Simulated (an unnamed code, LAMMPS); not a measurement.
# A ladder of settings on amorphous polyisobutylene (as short chains C22H46) at 540 K (136 atoms), part 3 of 3

One fixed geometry of amorphous polyisobutylene (as short chains C22H46) at 540 K (136 atoms) is solved on a ladder of settings. A setting counts as converged where the r.m.s. difference of forces stays under 1 % of the r.m.s. force.

unnamed code; Kohn-Sham DFT, PBE+D4, PAW (set soft_2), plane waves.

The cell: 44 C and 92 H. The network of contacts between molecules at the start is that of the classical potential that made the cell. The density was typed from a rule of thumb and may lie off the real one at this temperature. Only the Γ point is sampled in the main run, in a cell whose shortest periodic width is 11 Å.

So far. Step 9 (K-mesh 2×2×2): Forces differ from the reference by 2.9 meV/Å r.m.s., 0.29 % of their size, well within a tolerance of 1 %; the energy by -0.079 meV/atom. It took 3.7 min and 9 cycles; the reference's time can't be set against it, since the two runs asked for unlike analyses. Step 10 (Other settings): Forces differ from the reference by 7.3 meV/Å r.m.s., 0.71 % of their size; the pressure by -0.044 GPa.

## Step 12: The reference in detail

With the settings judged, the reference run is read for its physics.

Length of the force by element:

```tsv
element	coordination	atoms	mean length of the force (eV/Å)	spread	least	most
C	all	44	2.22	0.971	0.418	4.85
H	all	92	1.18	0.693	0.224	3.92
```

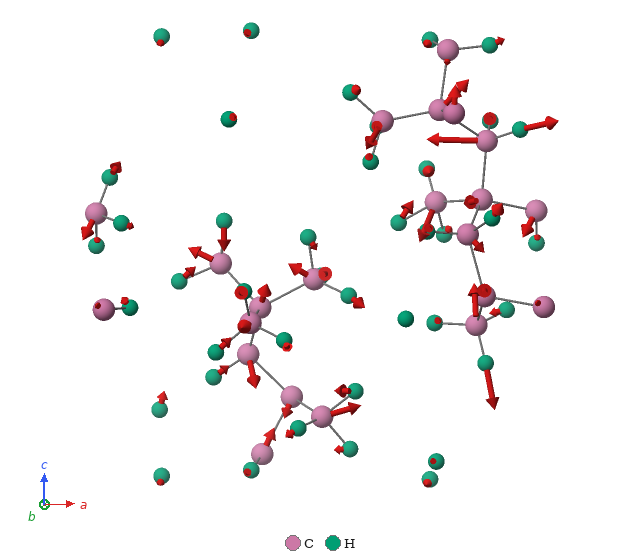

Forces as arrows; the longest in the cell is 4.85 eV/Å. Drawn is a slice 4 Å thick, seen along the normal of the ac plane. Bonds to atoms that aren't drawn are left out.

Intrinsic-atomic-orbital charges by element:

```tsv
element	coordination	atoms	mean charge (e)	spread	least	most
C	all	44	-0.341	0.230	-0.551	0.0682
H	all	92	0.163	0.0138	0.130	0.190
```

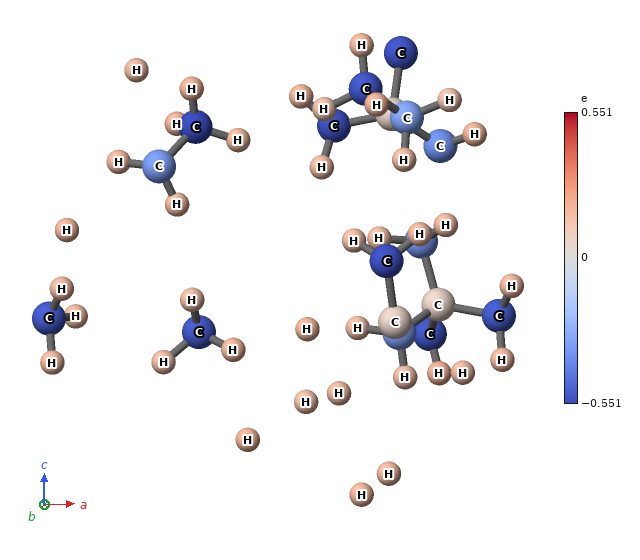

Atoms coloured by intrinsic-atomic-orbital charge. Drawn is a slice 4 Å thick, seen along the normal of the ac plane. Bonds to atoms that aren't drawn are left out.

Density of states as counts of states in windows of 1 eV (from the Fermi level), total and the larger projections:

```tsv
from (eV)	to (eV)	total	C p	H s	C s
-14	-13	7.6	1.4	1.3	4.8
-13	-12	2.4	0.4	0.6	1.4
-12	-11	7.6	1.5	2.2	3.7
-11	-10	32.4	6.2	10.0	15.7
-10	-9	3.6	0.8	1.1	1.7
-9	-8	2.6	0.7	0.8	1.1
-8	-7	9.4	4.4	2.1	2.7
-7	-6	10.6	5.3	2.8	2.3
-6	-5	17.5	12.5	4.3	0.4
-5	-4	30.5	21.3	8.1	0.6
-4	-3	30.6	20.3	9.6	0.5
-3	-2	42.7	26.9	15.1	0.4
-2	-1	40.0	27.5	11.6	0.6
-1	0	17.3	12.9	4.0	0.4
0	1	1.4	1.1	0.3	0.0
1	4	0.0	0.0	0.0	0.0
4	5	1.9	0.1	0.7	0.5
```

With fixed occupations the program's Fermi level is the highest filled level; weight inside the gap is the broadening of levels at its edges.

Between -16 and -14 eV lie 12 more states.

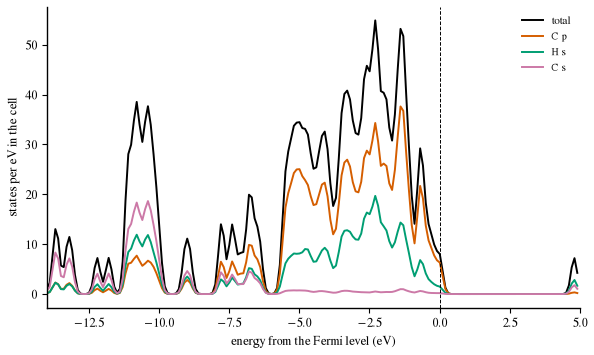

Total and projected density of states, with the broadening of the input.

The levels nearest the highest filled one (over half full), pooled over k-points and spins:

```tsv
level less the highest filled one (eV)	occupation
-0.685	2
-0.632	2
-0.531	2
-0.393	2
-0.229	2
0	2
4.79	0
5.58	0
5.70	0
5.80	0
5.93	0
6.02	0
```

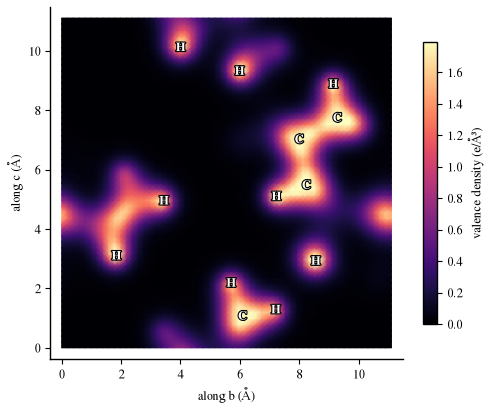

Valence density in the bc plane at fractional x = 0.275, with atoms of C and H within 0.2 Å of it. It is the smooth field of the valence electrons, not physical close to the nuclei. The map starts off the cell's origin, so that atoms lie inside it.

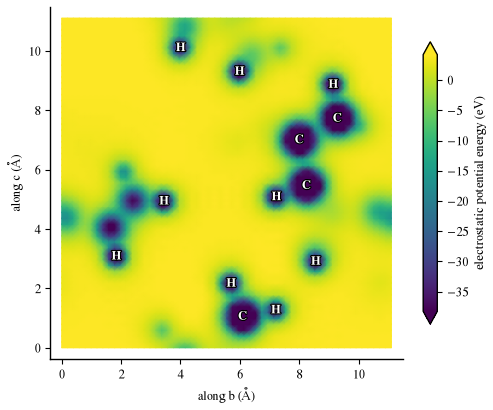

Electrostatic potential energy in the bc plane at fractional x = 0.275, with atoms of C and H within 0.2 Å of it. With pseudopotentials it is smooth inside the atoms' cores, unlike the true potential. The map starts off the cell's origin, so that atoms lie inside it.

Mean intrinsic-atomic-orbital charges: C -0.34, H +0.16 e. The largest share in the top eV of filled states is C p (75 % of the projected weight), and in the lowest eV of empty states H s (59 % of the projected weight).

## Step 13: Structure statistics

These statistics describe the geometry on which the runs were made.

Density 0.753 g/cm³, 10.07 Å³ an atom.

g(r), total and by pair (bins of 0.2 Å):

```tsv
r (Å)	total	H-H	H-C	C-C
1.00	2.23	0.00	5.10	0.00
1.20	2.23	0.00	5.10	0.00
1.40	0.16	0.00	0.00	1.55
1.60	1.25	0.81	0.00	8.38
1.80	1.17	2.56	0.00	0.00
2.00	0.40	0.38	0.51	0.00
2.20	1.67	1.23	2.51	0.00
2.40	1.03	0.99	0.71	2.48
2.60	1.52	1.19	1.45	3.18
2.80	1.18	0.87	1.68	0.44
3.00	0.89	0.61	1.35	0.19
3.20	0.80	0.78	0.74	1.14
3.40	1.08	0.81	1.31	1.32
3.60	1.13	1.44	0.91	0.65
3.80	0.94	1.54	0.48	0.26
4.00	0.83	1.03	0.65	0.68
4.20	0.81	0.89	0.84	0.32
4.40	0.95	0.90	1.11	0.55
4.60	0.90	0.90	0.90	0.90
4.80	0.96	0.89	1.02	1.05
5.00	0.90	0.84	0.99	0.75
5.20	0.95	1.10	0.88	0.59
5.40	0.98	0.96	0.99	1.04
```

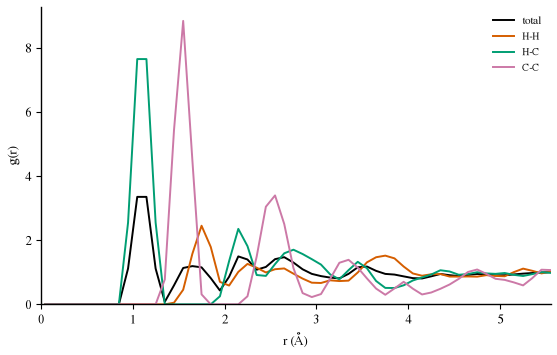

Pair distribution functions, lightly smoothed.

Bonds by pair of elements; cutoffs follow the first minimum of g(r), held within bounds set by covalent radii, and pairs that aren't listed don't count as bonded:

```tsv
pair A-B	cutoff (Å)	bonds	mean length (Å)	spread (Å)	shortest (Å)	B about A	A about B
H-C	1.34	92	1.10	0.038	1.01	1	2.09
C-C	1.85	42	1.55	0.041	1.47	1.91	1.91
```

How many atoms have how many bonded neighbours:

```tsv
element	mean	1	4
C	4	0	44
H	1	92	0
```

Counting bonds as in the table, all C atoms have 4 and all H atoms have 1 bonded neighbour.

A closer look about H24, picked at random: 8 atoms, nearest first, numbered in the order of the input, with positions taken from that point.

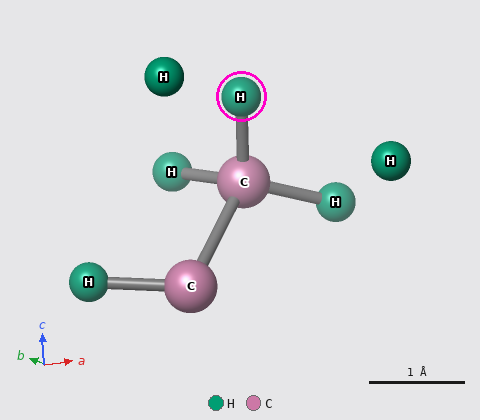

The atoms of the table, within 2.5 Å (arrows a, b, c point along x, y, z); some may hide others; the central atom is ringed.

```tsv
atom	x	y	z	distance (Å)	bonds	intrinsic-atomic-orbital charge (e)	Fx	Fy	Fz (eV/Å)
H24	0.00	0.00	0.00	0.00	1	0.18	0.26	-0.75	2.55
C1	0.12	0.33	-0.97	1.03	4	-0.54	-0.11	1.35	-1.73
H25	-0.27	1.34	-0.98	1.68	1	0.18	0.33	0.58	0.11
H23	1.17	0.37	-1.31	1.80	1	0.16	-0.40	-0.29	0.29
C2	-0.83	-0.43	-1.88	2.10	4	-0.33	1.19	-0.24	1.12
H31	-1.46	-1.48	0.60	2.17	1	0.16	-0.18	0.04	-0.13
H34	0.81	-2.14	-0.44	2.33	1	0.16	-0.24	0.11	0.85
H27	-1.80	0.03	-1.80	2.54	1	0.17	-0.76	0.43	-0.33
```

The column of bonds counts only the pairs H-C within 1.34 Å, C-C within 1.85 Å; other neighbours, such as metal atoms beside each other in a compound, aren't counted, and periodic images can show an atom twice.

## Step 14: Results

- free energy per atom: -92.0714 eV/atom
- pressure: 1.205 GPa
- r.m.s. force component: 1.028 eV/Å
- gap (highest filled to lowest empty level): 4.791 eV
- wall time of the 8 DFT runs: 13 min

Tightening the reference moves its forces by 0.47 % with a cutoff of 600 eV, 0.29 % with the k-mesh 2×2×2 and 5.0e-4 % with the preset high at the same cutoff, within the tolerance. Of the other numerical variants, support functions low (0.56 %) stays within 1 % of the reference; cutoff 200 eV (38 %) lies over 1 %. The change to r2SCAN+rVV10 (500 eV) moves the forces by 107 meV/Å r.m.s. (10 %). Left aside here: hamiltonian.pseudopotentials.kind = "nc" and scf.convergence.dr2_threshold = 1e-06 (7.3 meV/Å). At 136 atoms the run with support functions low takes roughly 3.6 times the time of plane waves (whose run also made extra analyses, so the like-for-like ratio is larger), in 10 SCF cycles against 9. Differences between support functions and plane waves include what basis error the plane-wave run still has.

Between filled and empty levels lie 4.79 eV (at Γ alone); a semilocal functional tends to put such gaps too low. In a disordered cell it changes from sample to sample, and tail or defect levels can set it. Counting bonds as in the table, all C atoms have 4 and all H atoms have 1 bonded neighbour.

What to keep in mind: The force components of 1.0 eV/Å r.m.s. come partly from thermal motion and partly from the difference between the classical potential and DFT, above all in bond lengths inside molecules. The pressure of a single frame lacks the kinetic term.

Wall times in the study that this comes from, which may hold more runs than are used here (H23C11, 136 atoms), on shared hosts:

| program | run | level | k-mesh | cutoff | hardware | runs | wall time |
| --- | --- | --- | --- | --- | --- | --- | --- |
| unnamed code | SCF and DOS | PBE+D4 | 1×1×1 | 420 eV | 4 threads of Arm Neoverse N1 | 2 | 31 to 35 s each |
| unnamed code | SCF and DOS | PBE+D4, low-accuracy support functions | 1×1×1 | 420 eV | 4 threads of Arm Neoverse N1 | 1 | 1.9 min |
| unnamed code | SCF and DOS | r2SCAN+rVV10 | 1×1×1 | 500 eV | 4 threads of Arm Neoverse N1 | 1 | 3.5 min |
| unnamed code | SCF and DOS | PBE+D4 | 1×1×1 | 600 eV | 4 threads of Arm Neoverse N1 | 1 | 39 s |
| unnamed code | SCF and DOS (altered settings) | PBE+D4 | 1×1×1 | 200 eV | 4 threads of Arm Neoverse N1 | 1 | 15 s |
| unnamed code | SCF and DOS | PBE+D4 | 2×2×2 | 420 eV | 4 threads of Arm Neoverse N1 | 1 | 3.7 min |
| unnamed code | SCF and DOS | PBE+D4 | 1×1×1 | 1115.7 eV | 4 threads of Arm Neoverse N1 | 1 | 1.7 min |

[Logs are printed without paths, hosts, clocks, repeated set-up lines and the standing remarks that a program may print on its own settings, such as how far it seeks lower states.]

[Hosts, paths, dates, database ids (printed as entryN), source tags and the programs' standing remarks are cut or masked in the printed files.]
